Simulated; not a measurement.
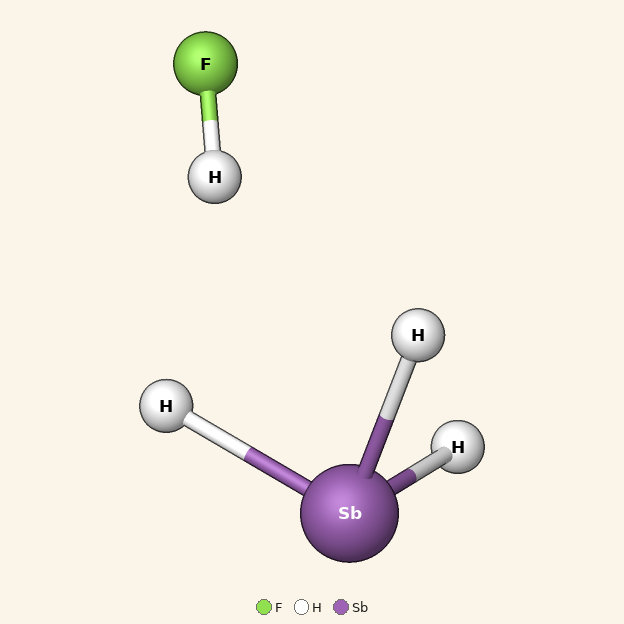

Sticks follow a distance rule. Harmonic vibrations computed with RKS PBE0-D4/def2-TZVP, core potentials on Sb at a stationary point of the same level.

### Minimum or transition state?

A minimum: no imaginary frequency, and the lowest mode lies at 32 cm⁻¹.

### List the wavenumbers.

12 modes: 32, 66, 169, 269, 276, 819, 852, 865, 1935, 1977, 1982, 4002 cm⁻¹.

The PBE0-D4/def2-TZVP vibrational analysis behind this (6 atoms in its input) took 28 s on 2 threads (processor not recorded). The program was a development build.
